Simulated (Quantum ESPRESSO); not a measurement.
InP: single-point calculation

The run: single-point calculation of InP (2 atoms in the cell). Method and program: Kohn-Sham DFT of a periodic cell, LDA, PseudoDojo 0.4.1 SR LDA standard, no spin polarisation (Quantum ESPRESSO 7.5).

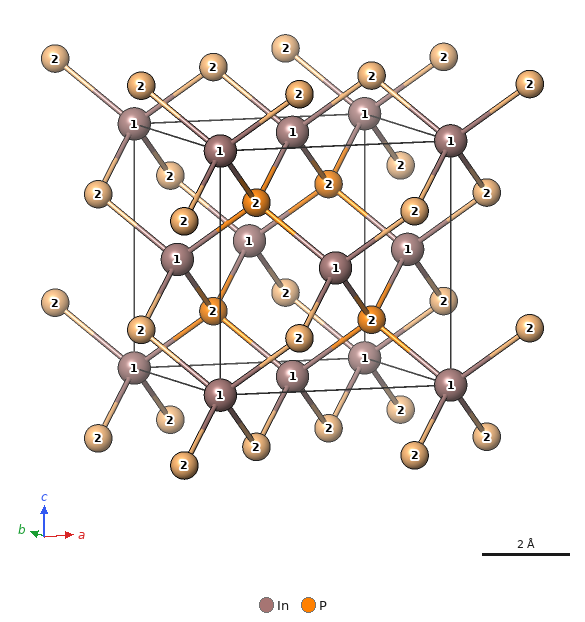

*The structure as given in the input (ball-and-stick view of the cell 4 times as large as that of the calculation, set on its symmetry axes, seen slightly off an axis; neighbours outside the cell are drawn fainter; atoms are numbered from 1 in the order of the input).*

### Input
```
&CONTROL
  calculation = 'scf'
  prefix = 'pwscf'
  outdir = './tmp'
  pseudo_dir = './pseudo'
  tprnfor = .true.
  tstress = .true.
  disk_io = 'nowf'
/
&SYSTEM
  ibrav = 0
  nat = 2
  ntyp = 2
  ecutwfc = 70
  nbnd = 15
  occupations = 'smearing'
  smearing = 'gaussian'
  degauss = 0.00073499
/
&ELECTRONS
  conv_thr = 4d-10
  electron_maxstep = 120
  mixing_beta = 0.5
/
ATOMIC_SPECIES
In   114.8180 In.upf
P     30.9738 P.upf
CELL_PARAMETERS angstrom
   0.0000000000    2.8567000000    2.8567000000
   2.8567000000    0.0000000000    2.8567000000
   2.8567000000    2.8567000000    0.0000000000
ATOMIC_POSITIONS crystal
In     0.0000000000    0.0000000000    0.0000000000
P      0.2500000000    0.2500000000    0.2500000000
K_POINTS automatic
8 8 8 0 0 0
```

Machine: 1 thread of Intel Xeon @ 2.90GHz (Ice Lake), 176 GiB of memory available, shared host.

Launched with:
```bash
OMP_NUM_THREADS=1 pw.x -in pw.in > pw.out
```

### Log
```
This program is part of the open-source Quantum ESPRESSO suite
     for quantum simulation of materials; please cite
         "P. Giannozzi et al., J. Phys.:Condens. Matter 21 395502 (2009);
         "P. Giannozzi et al., J. Phys.:Condens. Matter 29 465901 (2017);
         "P. Giannozzi et al., J. Chem. Phys. 152 154105 (2020);
          URL
     in publications or presentations arising from this work. More details at

     Message from routine setup:
     using ibrav=0 with symmetry is DISCOURAGED, use correct ibrav instead

     G-vector sticks info
     --------------------
     sticks:   dense  smooth     PW     G-vecs:    dense   smooth      PW
     Sum        1135    1135    337                24933    24933    4015

     Using Slab Decomposition

     bravais-lattice index     =            0
     lattice parameter (alat)  =       7.6345  a.u.
     unit-cell volume          =     314.6448 (a.u.)^3
     number of atoms/cell      =            2
     number of atomic types    =            2
     number of electrons       =        18.00
     number of Kohn-Sham states=           15
     kinetic-energy cutoff     =      70.0000  Ry
     charge density cutoff     =     280.0000  Ry
     scf convergence threshold =      4.0E-10
     mixing beta               =       0.5000
     number of iterations used =            8  plain     mixing
     Exchange-correlation= SLA  PW   NOGX NOGC
                           (   1   4   0   0   0   0   0)

     celldm(1)=   7.634463  celldm(2)=   0.000000  celldm(3)=   0.000000
     celldm(4)=   0.000000  celldm(5)=   0.000000  celldm(6)=   0.000000

     crystal axes: (cart. coord. in units of alat)
               a(1) = (   0.000000   0.707107   0.707107 )
               a(2) = (   0.707107   0.000000   0.707107 )
               a(3) = (   0.707107   0.707107   0.000000 )

     reciprocal axes: (cart. coord. in units 2 pi/alat)
               b(1) = ( -0.707107  0.707107  0.707107 )
               b(2) = (  0.707107 -0.707107  0.707107 )
               b(3) = (  0.707107  0.707107 -0.707107 )

     PseudoPot. # 1 for In read from file:
     In.upf
     Pseudo is Norm-conserving + core correction, Zval = 13.0
     Generated using ONCVPSP code by D. R. Hamann
     Using radial grid of 1894 points,  6 beta functions with:
                l(1) =   0
                l(2) =   0
                l(3) =   1
                l(4) =   1
                l(5) =   2
                l(6) =   2

     PseudoPot. # 2 for P  read from file:
     P.upf
     Pseudo is Norm-conserving + core correction, Zval =  5.0
     Generated using ONCVPSP code by D. R. Hamann
     Using radial grid of 1298 points,  6 beta functions with:
                l(1) =   0
                l(2) =   0
                l(3) =   1
                l(4) =   1
                l(5) =   2
                l(6) =   2

     atomic species   valence    mass     pseudopotential
     In               13.00   114.81800     In( 1.00)
     P                 5.00    30.97380     P ( 1.00)

     24 Sym. Ops. (no inversion) found

   Cartesian axes

     site n.     atom                  positions (alat units)
         1        In     tau(   1) = (   0.0000000   0.0000000   0.0000000  )
         2        P      tau(   2) = (   0.3535534   0.3535534   0.3535534  )

     number of k points=    29  Gaussian smearing, width (Ry)=  0.0007
                       cart. coord. in units 2pi/alat
        k(    1) = (   0.0000000   0.0000000   0.0000000), wk =   0.0039062
        k(    2) = (   0.0883883   0.0883883  -0.0883883), wk =   0.0312500
        k(    3) = (   0.1767767   0.1767767  -0.1767767), wk =   0.0312500
        k(    4) = (   0.2651650   0.2651650  -0.2651650), wk =   0.0312500
        k(    5) = (  -0.3535534  -0.3535534   0.3535534), wk =   0.0156250
        k(    6) = (   0.1767767   0.0000000   0.0000000), wk =   0.0234375
        k(    7) = (   0.2651650   0.0883883  -0.0883883), wk =   0.0937500
        k(    8) = (   0.3535534   0.1767767  -0.1767767), wk =   0.0937500
        k(    9) = (  -0.2651650  -0.4419417   0.4419417), wk =   0.0937500
        k(   10) = (  -0.1767767  -0.3535534   0.3535534), wk =   0.0937500
        k(   11) = (  -0.0883883  -0.2651650   0.2651650), wk =   0.0937500
        k(   12) = (   0.0000000  -0.1767767   0.1767767), wk =   0.0468750
        k(   13) = (   0.3535534   0.0000000   0.0000000), wk =   0.0234375
        k(   14) = (   0.4419417   0.0883883  -0.0883883), wk =   0.0937500
        k(   15) = (  -0.1767767  -0.5303301   0.5303301), wk =   0.0937500
        k(   16) = (  -0.0883883  -0.4419417   0.4419417), wk =   0.0937500
        k(   17) = (   0.0000000  -0.3535534   0.3535534), wk =   0.0468750
        k(   18) = (   0.5303301  -0.0000000   0.0000000), wk =   0.0234375
        k(   19) = (  -0.0883883  -0.6187184   0.6187184), wk =   0.0937500
        k(   20) = (   0.0000000  -0.5303301   0.5303301), wk =   0.0468750
        k(   21) = (  -0.7071068   0.0000000   0.0000000), wk =   0.0117188
        k(   22) = (   0.3535534   0.1767767   0.0000000), wk =   0.0937500
        k(   23) = (  -0.2651650  -0.4419417   0.6187184), wk =   0.1875000
        k(   24) = (  -0.1767767  -0.3535534   0.5303301), wk =   0.0937500
        k(   25) = (  -0.1767767  -0.5303301   0.7071068), wk =   0.0937500
        k(   26) = (  -0.0883883  -0.4419417   0.6187184), wk =   0.1875000
        k(   27) = (   0.0000000  -0.3535534   0.5303301), wk =   0.0937500
        k(   28) = (  -0.7071068   0.1767767  -0.0000000), wk =   0.0468750
        k(   29) = (  -0.7071068   0.3535534   0.0000000), wk =   0.0234375

     Dense  grid:    24933 G-vectors     FFT dimensions: (  45,  45,  45)

     Initial potential from superposition of free atoms

     starting charge      17.9970, renormalised to      18.0000
     Starting wfcs are   13 randomized atomic wfcs +    2 random wfcs

     Self-consistent Calculation

     iteration #  1     ecut=    70.00 Ry     beta= 0.50
     Davidson diagonalization with overlap
     ethr =  1.00E-02,  avg # of iterations =  4.7

     Threshold (ethr) on eigenvalues was too large:
     Diagonalizing with lowered threshold

     Davidson diagonalization with overlap
     ethr =  5.72E-04,  avg # of iterations =  2.0

     total energy              =    -146.41496809 Ry
     estimated scf accuracy    <       0.10079620 Ry

     iteration #  2     ecut=    70.00 Ry     beta= 0.50
     Davidson diagonalization with overlap
     ethr =  5.60E-04,  avg # of iterations =  2.3

     total energy              =    -146.43565668 Ry
     estimated scf accuracy    <       0.00606807 Ry

     iteration #  3     ecut=    70.00 Ry     beta= 0.50
     Davidson diagonalization with overlap
     ethr =  3.37E-05,  avg # of iterations =  5.6

     total energy              =    -146.43587471 Ry
     estimated scf accuracy    <       0.00108800 Ry

     iteration #  4     ecut=    70.00 Ry     beta= 0.50
     Davidson diagonalization with overlap
     ethr =  6.04E-06,  avg # of iterations =  3.0

     total energy              =    -146.43592226 Ry
     estimated scf accuracy    <       0.00001722 Ry

     iteration #  5     ecut=    70.00 Ry     beta= 0.50
     Davidson diagonalization with overlap
     ethr =  9.57E-08,  avg # of iterations =  3.8

     total energy              =    -146.43593049 Ry
     estimated scf accuracy    <       0.00000116 Ry

     iteration #  6     ecut=    70.00 Ry     beta= 0.50
     Davidson diagonalization with overlap
     ethr =  6.44E-09,  avg # of iterations =  2.7

     total energy              =    -146.43593075 Ry
     estimated scf accuracy    <       0.00000007 Ry

     iteration #  7     ecut=    70.00 Ry     beta= 0.50
     Davidson diagonalization with overlap
     ethr =  4.12E-10,  avg # of iterations =  2.9

     total energy              =    -146.43593077 Ry
     estimated scf accuracy    <          9.3E-09 Ry

     iteration #  8     ecut=    70.00 Ry     beta= 0.50
     Davidson diagonalization with overlap
     ethr =  5.18E-11,  avg # of iterations =  2.1

     End of self-consistent calculation

          k = 0.0000 0.0000 0.0000 (  3119 PWs)   bands (ev):

    -6.5049  -6.5049  -6.5049  -6.3097  -6.3097  -4.2029   7.9096   7.9096
     7.9096   8.8133  11.8633  11.8633  11.8633  16.5579  17.4460

          k = 0.0884 0.0884-0.0884 (  3101 PWs)   bands (ev):

    -6.5312  -6.4952  -6.4952  -6.3097  -6.3097  -4.0002   6.3020   7.6917
     7.6917   9.6960  12.0870  12.1737  12.1737  16.7382  16.7384

          k = 0.1768 0.1768-0.1768 (  3113 PWs)   bands (ev):

    -6.5896  -6.4747  -6.4747  -6.3066  -6.3066  -3.4323   4.2264   7.2668
     7.2668   9.7360  12.6289  12.6289  13.3067  16.5050  16.5052

          k = 0.2652 0.2652-0.2652 (  3109 PWs)   bands (ev):

    -6.6425  -6.4595  -6.4595  -6.2977  -6.2977  -2.6541   2.4527   6.9262
     6.9262   9.5015  12.6765  12.6765  14.6261  16.8787  17.5113

          k =-0.3536-0.3536 0.3536 (  3100 PWs)   bands (ev):

    -6.6633  -6.4549  -6.4549  -6.2921  -6.2921  -2.1873   1.6414   6.8011
     6.8011   9.4055  12.6155  12.6155  14.9696  17.5468  18.6967

          k = 0.1768 0.0000 0.0000 (  3123 PWs)   bands (ev):

    -6.5491  -6.4859  -6.4859  -6.3182  -6.3030  -3.9340   6.3475   7.3061
     7.3061  10.2884  11.1726  12.6829  12.6829  15.6506  17.5891

          k = 0.2652 0.0884-0.0884 (  3109 PWs)   bands (ev):

    -6.5956  -6.4683  -6.4641  -6.3243  -6.2965  -3.4892   4.7796   6.8298
     6.8622  10.6116  11.3900  13.2347  13.3327  15.4364  17.4451

          k = 0.3536 0.1768-0.1768 (  3115 PWs)   bands (ev):

    -6.6416  -6.4553  -6.4465  -6.3198  -6.2898  -2.7664   3.0072   6.3145
     6.5304  10.3989  12.1188  13.4429  13.7079  16.6183  17.9872

          k =-0.2652-0.4419 0.4419 (  3114 PWs)   bands (ev):

    -6.6665  -6.4502  -6.4409  -6.3066  -6.2898  -2.1171   1.8349   5.8986
     6.5097  10.2746  12.1959  13.1947  15.0146  17.1822  18.7417

          k =-0.1768-0.3536 0.3536 (  3113 PWs)   bands (ev):

    -6.6584  -6.4510  -6.4458  -6.3015  -6.2979  -2.2828   2.1119   5.7541
     6.7681  10.3270  12.3675  12.9940  14.8664  17.1458  17.5825

          k =-0.0884-0.2652 0.2652 (  3097 PWs)   bands (ev):

    -6.6203  -6.4619  -6.4587  -6.3140  -6.2988  -3.0272   3.5669   5.9593
     7.2162  10.5056  12.6124  12.7803  13.4515  15.8745  17.7030

          k = 0.0000-0.1768 0.1768 (  3088 PWs)   bands (ev):

    -6.5691  -6.4840  -6.4755  -6.3156  -6.3036  -3.6762   5.2404   6.6548
     7.6383  10.3865  11.9913  12.3247  13.0569  15.8281  16.8510

          k = 0.3536 0.0000 0.0000 (  3122 PWs)   bands (ev):

    -6.6385  -6.4387  -6.4387  -6.3425  -6.2868  -3.1852   4.4348   6.2954
     6.2954  10.1574  11.1015  14.3688  14.3688  14.8583  17.9862

          k = 0.4419 0.0884-0.0884 (  3109 PWs)   bands (ev):

    -6.6752  -6.4223  -6.4165  -6.3491  -6.2797  -2.5797   3.2542   5.6165
     5.9565  10.2127  11.2508  14.1220  14.8822  16.6031  18.4736

          k =-0.1768-0.5303 0.5303 (  3122 PWs)   bands (ev):

    -6.6888  -6.4257  -6.4083  -6.3384  -6.2822  -1.9048   2.1673   4.8427
     5.9302  10.3135  12.3550  14.0985  14.6260  17.5975  18.8242

          k =-0.0884-0.4419 0.4419 (  3117 PWs)   bands (ev):

    -6.6793  -6.4361  -6.4145  -6.3198  -6.2974  -1.7806   2.0072   4.4307
     6.2228  10.5594  12.8876  14.1705  14.8231  16.6880  17.2042

          k = 0.0000-0.3536 0.3536 (  3114 PWs)   bands (ev):

    -6.6536  -6.4465  -6.4352  -6.3122  -6.3043  -2.3696   2.8109   4.7004
     6.7360  10.9317  12.9592  13.5285  13.5461  15.9868  18.5085

          k = 0.5303-0.0000 0.0000 (  3102 PWs)   bands (ev):

    -6.7130  -6.3895  -6.3895  -6.3699  -6.2705  -2.1300   2.6438   5.5486
     5.5486   9.5449  10.4142  16.3248  16.3248  16.3253  18.5007

          k =-0.0884-0.6187 0.6187 (  3111 PWs)   bands (ev):

    -6.7242  -6.3906  -6.3791  -6.3657  -6.2704  -1.6013   1.9663   4.8822
     5.4566   9.7591  10.7469  15.9405  16.4441  17.8301  18.9433

          k = 0.0000-0.5303 0.5303 (  3108 PWs)   bands (ev):

    -6.7069  -6.4113  -6.3876  -6.3473  -6.2836  -1.4289   1.8423   4.1564
     5.7079  10.0703  12.3342  15.5135  15.5322  16.4376  17.8948

          k =-0.7071 0.0000 0.0000 (  3138 PWs)   bands (ev):

    -6.7410  -6.3819  -6.3685  -6.3685  -6.2637  -1.4293   1.6845   5.2810
     5.2810   9.3827  10.0070  17.4216  17.8361  17.8361  18.7723

          k = 0.3536 0.1768 0.0000 (  3099 PWs)   bands (ev):

    -6.6367  -6.4499  -6.4415  -6.3314  -6.2901  -2.9619   3.7947   5.6423
     6.6895  11.2044  11.3636  13.0272  14.1580  15.7758  18.2498

          k =-0.2652-0.4419 0.6187 (  3103 PWs)   bands (ev):

    -6.6668  -6.4434  -6.4227  -6.3263  -6.2898  -2.2427   2.5422   5.0311
     6.2513  11.1851  12.0181  13.1529  14.6771  16.6467  18.9466

          k =-0.1768-0.3536 0.5303 (  3110 PWs)   bands (ev):

    -6.6777  -6.4428  -6.4163  -6.3183  -6.2932  -1.8203   1.8828   4.8841
     6.0419  11.1625  11.9134  13.8526  15.2233  16.4526  18.7137

          k =-0.1768-0.5303 0.7071 (  3130 PWs)   bands (ev):

    -6.6985  -6.4142  -6.3955  -6.3522  -6.2779  -1.9830   2.4740   4.9793
     5.5129  10.6129  11.2116  13.9926  16.3518  16.7420  19.5139

          k =-0.0884-0.4419 0.6187 (  3121 PWs)   bands (ev):

    -6.6987  -6.4239  -6.3888  -6.3409  -6.2867  -1.5060   1.9386   4.3746
     5.3363  10.9818  12.3758  13.7419  15.4625  17.0002  19.2619

          k = 0.0000-0.3536 0.5303 (  3114 PWs)   bands (ev):

    -6.6854  -6.4357  -6.3978  -6.3294  -6.2952  -1.6617   2.1022   4.2366
     5.6833  11.3592  12.7424  13.2054  15.4914  16.3369  17.9874

          k =-0.7071 0.1768-0.0000 (  3128 PWs)   bands (ev):

    -6.7220  -6.3962  -6.3819  -6.3559  -6.2747  -1.3729   1.7624   4.8917
     4.9043  10.3966  10.9460  15.7155  15.7779  18.3259  19.2829

          k =-0.7071 0.3536 0.0000 (  3112 PWs)   bands (ev):

    -6.6994  -6.4273  -6.3819  -6.3379  -6.2909  -1.3147   1.8511   4.5702
     4.5726  12.1058  12.4887  13.5134  13.9574  18.4924  19.4030

     the Fermi energy is     8.0399 ev

!    total energy              =    -146.43593077 Ry
     estimated scf accuracy    <          2.1E-10 Ry
     smearing contrib. (-TS)   =      -0.00000000 Ry
     internal energy E=F+TS    =    -146.43593077 Ry

     The total energy is F=E-TS. E is the sum of the following terms:
     one-electron contribution =     -46.23722042 Ry
     hartree contribution      =      35.48507231 Ry
     xc contribution           =     -43.64554116 Ry
     ewald contribution        =     -92.03824150 Ry

     convergence has been achieved in   8 iterations

     Forces acting on atoms (cartesian axes, Ry/au):

     atom    1 type  1   force =     0.00000000   -0.00000000   -0.00000000
     atom    2 type  2   force =     0.00000000   -0.00000000   -0.00000000

     Total force =     0.000000     Total SCF correction =     0.000000

     Computing stress (Cartesian axis) and pressure

          total   stress  (Ry/bohr**3)                   (kbar)     P=       46.08
   0.00031325  -0.00000000  -0.00000000           46.08       -0.00       -0.00
  -0.00000000   0.00031325  -0.00000000           -0.00       46.08       -0.00
  -0.00000000  -0.00000000   0.00031325           -0.00       -0.00       46.08

=------------------------------------------------------------------------------=
   JOB DONE.
=------------------------------------------------------------------------------=
```

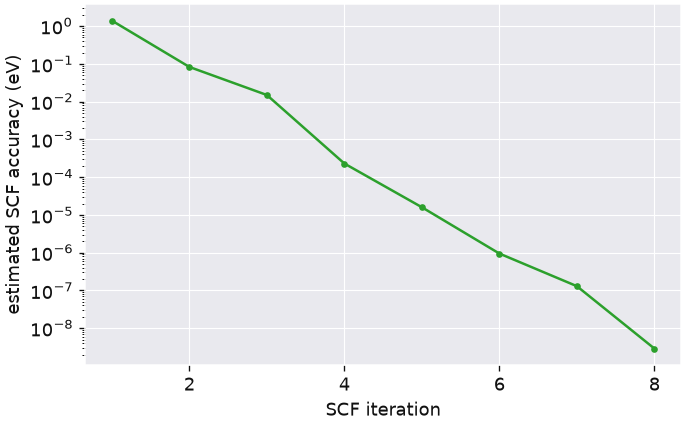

*Convergence of the self-consistent field: estimated SCF accuracy against the iteration.*

The field takes 8 iterations in all.

### Summary

```tsv
quantity	value
outcome	converged
space group (tolerance 0.01 Å)	F-43m (216)
electrons treated	18
free energy	−1992.3623 eV
Fermi energy	8.040 eV
gap on the k-point mesh	0.90 eV
pressure	4.61 GPa
largest force (length of the vector)	under 0.001 eV/Å
wall time	30 s
peak memory	0.07 GiB
```
